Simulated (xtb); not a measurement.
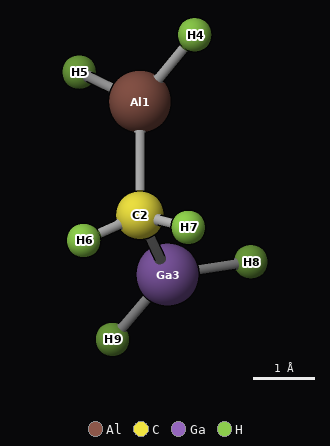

*The structure as given in the input (ball-and-stick view, seen at an oblique angle; atoms are numbered from 1 in the order of the input). Sticks mark near contacts.*

Bond lengths as drawn: Al–C 1.98 Å, Al–H 1.55 to 1.95 Å, C–Ga 2.04 Å, C–H 1.10 Å and Ga–H 1.59 Å.

CH₆AlGa: property calculation

The run: property calculation of CH₆AlGa, SMILES [AlH2][CH2][GaH2]. Method and program: GFN1-xTB (xtb 6.7.1).

### The program's output
```
* xtb version 6.7.1
   ID    Z sym.   atoms
    1   13 al     1
    2    6 c      2
    3   31 ga     3
    4    1 h      4-9

           -------------------------------------------------
          |                Calculation Setup                |
           -------------------------------------------------

          program call               : xtb coord --iterations 100 -I detailed.inp --chrg 0 -u 0 --json --gfn 1 --fod
          coordinate file            : coord
          omp threads                :                     1

molecular fragmentation (1/2 indicates fragments):
111121112
# atoms in fragment 1/2:     7     2
 fragment masses (1/2) :      112.75        2.02
CMA distance (Bohr)    :   2.916
constraining FC (au)   :  0.0500

           -------------------------------------------------
          |                 G F N 1 - x T B                 |
           -------------------------------------------------

      * Hamiltonian:
        H0-scaling (s, p, d)           1.850000    2.250000    2.000000
        zeta-weighting                 0.000000
      * Dispersion:
        s8                             2.400000
        a1                             0.630000
        a2                             5.000000
        s9                             0.000000
      * Repulsion:
        kExp                           1.500000
        rExp                           1.000000
      * Coulomb:
        alpha                          2.000000
        third order                    atomic
        anisotropic                    false
      * Halogen bond correction:
        rad-scale                      1.300000
        damping                        0.440000

          ...................................................
          :                      SETUP                      :
          :.................................................:
          :  # basis functions                  36          :
          :  # atomic orbitals                  34          :
          :  # shells                           20          :
          :  # electrons                        16          :
          :  # halogen bonds                     0          :
          :  max. iterations                   100          :
          :  Hamiltonian                  GFN1-xTB          :
          :  restarted?                      false          :
          :  GBSA solvation                  false          :
          :  PC potential                    false          :
          :  electronic temp.         5000.0000000     K    :
          :  accuracy                    1.0000000          :
          :  -> integral cutoff          0.2500000E+02      :
          :  -> integral neglect         0.1000000E-07      :
          :  -> SCF convergence          0.1000000E-05 Eh   :
          :  -> wf. convergence          0.2000000E-04 e    :
          :  Broyden damping             0.6000000          :
          :  net charge                          0          :
          :  unpaired electrons                  0          :
          ...................................................

 iter      E             dE          RMSdq      gap      omega  full diag
   1     -7.9131681 -0.791317E+01  0.689E+00    4.79       0.0  T
   2     -7.9353378 -0.221698E-01  0.220E+00    4.57       1.0  T
   3     -7.9332756  0.206220E-02  0.100E+00    4.90       1.0  T
   4     -7.9366199 -0.334426E-02  0.319E-01    4.60       1.0  T
   5     -7.9377089 -0.108904E-02  0.280E-02    4.69       1.2  T
   6     -7.9377157 -0.680485E-05  0.402E-03    4.69       8.3  T
   7     -7.9377159 -0.144744E-06  0.129E-03    4.69      25.9  T
   8     -7.9377159 -0.618972E-08  0.190E-04    4.69     175.3  T
   9     -7.9377159 -0.251903E-09  0.879E-05    4.69     379.2  T

   *** convergence criteria satisfied after 9 iterations ***

         #    Occupation            Energy/Eh            Energy/eV
      -------------------------------------------------------------
         1        2.0000           -0.6042982             -16.4438
         2        2.0000           -0.5518727             -15.0172
         3        2.0000           -0.5216259             -14.1942
         4        2.0000           -0.5095921             -13.8667
         5        1.9995           -0.4532663             -12.3340
         6        1.9990           -0.4418265             -12.0227
         7        1.9967           -0.4236695             -11.5286
         8        1.9926           -0.4107562             -11.1772 (HOMO)
         9        0.0101           -0.2384825              -6.4894 (LUMO)
        10        0.0018           -0.2110526              -5.7430
        11        0.0002           -0.1789960              -4.8707
        12        0.0001           -0.1634941              -4.4489
        13        0.0000           -0.1353323              -3.6826
       ...           ...                  ...                  ...
        34                          1.2156759              33.0802
      -------------------------------------------------------------
                  HL-Gap            0.1722737 Eh            4.6878 eV
             Fermi-level           -0.3221428 Eh           -8.7660 eV

 SCC (total)                   0 d,  0 h,  0 min,  0.006 sec
 SCC setup                      ...        0 min,  0.000 sec (  0.865%)
 Dispersion                     ...        0 min,  0.000 sec (  0.576%)
 classical contributions        ...        0 min,  0.000 sec (  0.103%)
 integral evaluation            ...        0 min,  0.002 sec ( 24.407%)
 iterations                     ...        0 min,  0.002 sec ( 31.292%)
 molecular gradient             ...        0 min,  0.003 sec ( 41.371%)
 printout                       ...        0 min,  0.000 sec (  1.209%)

         :::::::::::::::::::::::::::::::::::::::::::::::::::::
         ::                     SUMMARY                     ::
         :::::::::::::::::::::::::::::::::::::::::::::::::::::
         :: total energy              -7.882530711265 Eh    ::
         :: gradient norm              0.048390999101 Eh/a0 ::
         :: HOMO-LUMO gap              4.687806795253 eV    ::
         ::.................................................::
         :: SCC energy                -7.937715878152 Eh    ::
         :: -> electrostatic           0.012242751880 Eh    ::
         :: repulsion energy           0.057522339883 Eh    ::
         :: dispersion energy         -0.002337172996 Eh    ::
         :: halogen bond corr.         0.000000000000 Eh    ::
         :: add. restraining           0.000000000000 Eh    ::
         :: total charge               0.000000000063 e     ::
         :::::::::::::::::::::::::::::::::::::::::::::::::::::

           -------------------------------------------------
          |                Property Printout                |
           -------------------------------------------------

    * Orbital Energies and Occupations

         #    Occupation            Energy/Eh            Energy/eV
      -------------------------------------------------------------
         1        2.0000           -0.6042982             -16.4438
         2        2.0000           -0.5518727             -15.0172
         3        2.0000           -0.5216259             -14.1942
         4        2.0000           -0.5095921             -13.8667
         5        1.9995           -0.4532663             -12.3340
         6        1.9990           -0.4418265             -12.0227
         7        1.9967           -0.4236695             -11.5286
         8        1.9926           -0.4107562             -11.1772 (HOMO)
         9        0.0101           -0.2384825              -6.4894 (LUMO)
        10        0.0018           -0.2110526              -5.7430
        11        0.0002           -0.1789960              -4.8707
        12        0.0001           -0.1634941              -4.4489
        13        0.0000           -0.1353323              -3.6826
        14        0.0000           -0.1244772              -3.3872
        15        0.0000           -0.1178030              -3.2056
        16        0.0000           -0.0602432              -1.6393
        17                         -0.0556801              -1.5151
        18                         -0.0493029              -1.3416
        19                         -0.0275326              -0.7492
       ...                                ...                  ...
        34                          1.2156759              33.0802
      -------------------------------------------------------------
                  HL-Gap            0.1722737 Eh            4.6878 eV
             Fermi-level           -0.3221428 Eh           -8.7660 eV

  Mulliken/CM5 charges         n(s)   n(p)   n(d)
     1      0.34687  0.19175   1.350  1.054  0.249
     2     -0.27472 -0.33352   1.054  3.220  0.000
     3      0.36405  0.25022   1.273  1.201  0.161
     4     -0.11267 -0.03116   1.113  0.000  0.000
     5     -0.17961 -0.14966   1.180  0.000  0.000
     6      0.05391  0.10928   0.946  0.000  0.000
     7      0.05547  0.11179   0.945  0.000  0.000
     8     -0.12922 -0.07682   1.129  0.000  0.000
     9     -0.12409 -0.07188   1.124  0.000  0.000

NFOD :     0.0245

 Loewdin FODpop      n(s)   n(p)   n(d)
     1      0.0075   0.002  0.002  0.003
     2      0.0067   0.001  0.006  0.000
     3      0.0034   0.000  0.003  0.001
     4      0.0021   0.002  0.000  0.000
     5      0.0030   0.003  0.000  0.000
     6      0.0002   0.000  0.000  0.000
     7      0.0002   0.000  0.000  0.000
     8      0.0007   0.001  0.000  0.000
     9      0.0008   0.001  0.000  0.000

Wiberg/Mayer (AO) data.
largest (>0.10) Wiberg bond orders for each atom

 ---------------------------------------------------------------------------
     #   Z sym  total        # sym  WBO       # sym  WBO       # sym  WBO
 ---------------------------------------------------------------------------
     1  13      2.846 --     2      0.912     4      0.820     5      0.757
                             3      0.227
     2   6      3.921 --     6      0.916     1      0.912     7      0.902
                             3      0.868
     3  31      2.914 --     2      0.868     9      0.851     8      0.837
                             1      0.227
     4   1      0.986 --     1      0.820
     5   1      0.956 --     1      0.757
     6   1      0.996 --     2      0.916
     7   1      0.996 --     2      0.902
     8   1      0.983 --     3      0.837
     9   1      0.985 --     3      0.851
 ---------------------------------------------------------------------------

Topologies differ in total number of bonds
Writing topology from bond orders to xtbtopo.mol

 dipole moment from electron density (au)
     X       Y       Z
  -0.6458  -0.8324  -0.6037  total (Debye):    3.086

 cube_pthr     :   0.050
 cube_step     :   0.400
 cube_boundoffset     :   3.000
 non-zero P (%):   0.000   nmat:       0
 Grid Boundaries (x y z) :
   7.3217923086620003        6.0585217327069998        7.2838636156150001
  -6.2642675542520001       -6.6336787759979998       -7.0779477187189999
 Total # of points       39168
 writing fod.cub
 N    (numint) :  0.000
cpu  time for cube

           -------------------------------------------------
          | TOTAL ENERGY               -7.882530711265 Eh   |
          | GRADIENT NORM               0.048390999101 Eh/α |
          | HOMO-LUMO GAP               4.687806795253 eV   |
           -------------------------------------------------

------------------------------------------------------------------------
------------------------------------------------------------------------
 total:
 *  cpu-time:     0 d,  0 h,  0 min,  0.034 sec
 * ratio c/w:     1.000 speedup
 SCF:
 *  cpu-time:     0 d,  0 h,  0 min,  0.006 sec
 * ratio c/w:     1.000 speedup
```

### File fod
```
0.00753724
    0.00668232
    0.00336003
    0.00206531
    0.00301514
    0.00019672
    0.00017596
    0.00065675
    0.00079980
```

### Standard error
```
normal termination of xtb
```

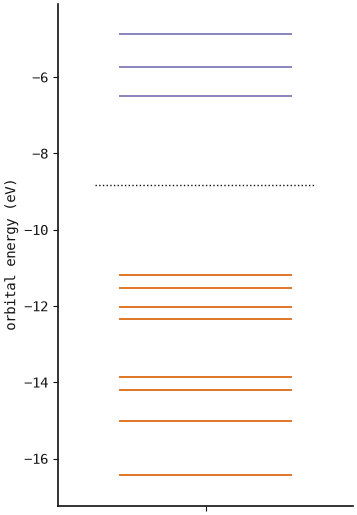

*Orbital energies near the frontier; the dotted line parts filled from empty levels, and levels within 0.02 eV of each other stand side by side.*

Highest filled −11.18 eV, lowest empty −6.49 eV, 4.69 eV apart.

This output came from the following input.

### The input (coord)
```
$coord
     -1.017156424937     -1.309542409843      2.545202197392  al
     -1.521448738554     -1.460399246372     -1.154390225833  c
      1.494440772781      0.544845836252     -2.449740792480  ga
     -0.700438326449     -3.633678775998      4.283863615615  h
     -0.361977039172      1.960968799524      4.129259452181  h
     -3.264267554252     -0.642185628932     -1.948868883148  h
     -1.357288230108     -3.409765127491     -1.881953681075  h
      4.321792308662     -0.341190051801     -1.979728110763  h
      1.358115930151      3.058521732707     -4.077947718719  h
$end
```

### File detailed.inp
```
$scc
   guess=sad
   broydamp=0.6
$end
```

Run as:
```bash
xtb coord --iterations 100 -I detailed.inp --chrg 0 -u 0 --json --gfn 1 --fod | tee out.txt
```

### Summary

| quantity | value |
| --- | --- |
| outcome | converged |
| electrons treated | 16 |
| total energy | −7.882531 hartree |
| dispersion energy | −0.002337 hartree |
| basis functions | 36 |
| HOMO | −11.18 eV |
| LUMO | −6.49 eV |
| dipole moment | 3.09 D |
| hardware | 1 thread of Arm Neoverse V1, 24 GiB of memory available, shared host |
| peak memory | 0.078 GiB |

### Remarks

Settings chosen away from the usual ones: method = gfn1-xtb; task = fod; x = {"guess": "sad", "broyden_damping": 0.6, "max_iter": 100}; geo = {"stretch": [4, 0, 1.25]}; partner = stretched.
